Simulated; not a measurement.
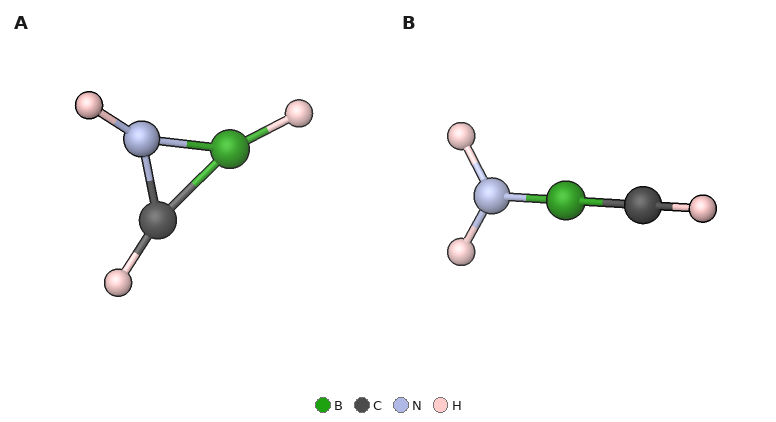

2 stationary structures of one formula. Charge +1, singlet. Geometries: PBE0-D4/def2-TZVP. Electronic energies: PBE0-D4/def2-TZVPP, without zero-point energy. No frequency run is at hand to confirm each as a minimum.

> Rank them by energy, lowest first.

A is lowest (Cs); B lies 2.092 eV above it.

Give E(B) − E(A) in eV at these levels too: B3LYP-D4/def2-TZVPP; RHF-CCSD(T) (frozen core)/def2-TZVPP; PBE-D4/def2-TZVPP; PBE0-D4/def2-TZVPP; r2SCAN-D4/def2-TZVPP; PBE0-D4/def2-TZVP; ωB97M-V/def2-TZVPP.

```json
{"level": "B3LYP-D4/def2-TZVPP", "E(B) − E(A) (eV)": "+1.826"}
{"level": "RHF-CCSD(T) (frozen core)/def2-TZVPP", "E(B) − E(A) (eV)": "+1.978"}
{"level": "PBE-D4/def2-TZVPP", "E(B) − E(A) (eV)": "+1.917"}
{"level": "PBE0-D4/def2-TZVPP", "E(B) − E(A) (eV)": "+2.092"}
{"level": "r2SCAN-D4/def2-TZVPP", "E(B) − E(A) (eV)": "+1.987"}
{"level": "PBE0-D4/def2-TZVP", "E(B) − E(A) (eV)": "+2.111"}
{"level": "ωB97M-V/def2-TZVPP", "E(B) − E(A) (eV)": "+2.006"}
```

Timing: 14 timed runs behind this (inputs of 6 atoms) needed 0.9 to 11 s of wall time each (median 2.1 s), on 2 threads of Arm Neoverse V1. The hosts were shared with other jobs. The program was a development build.
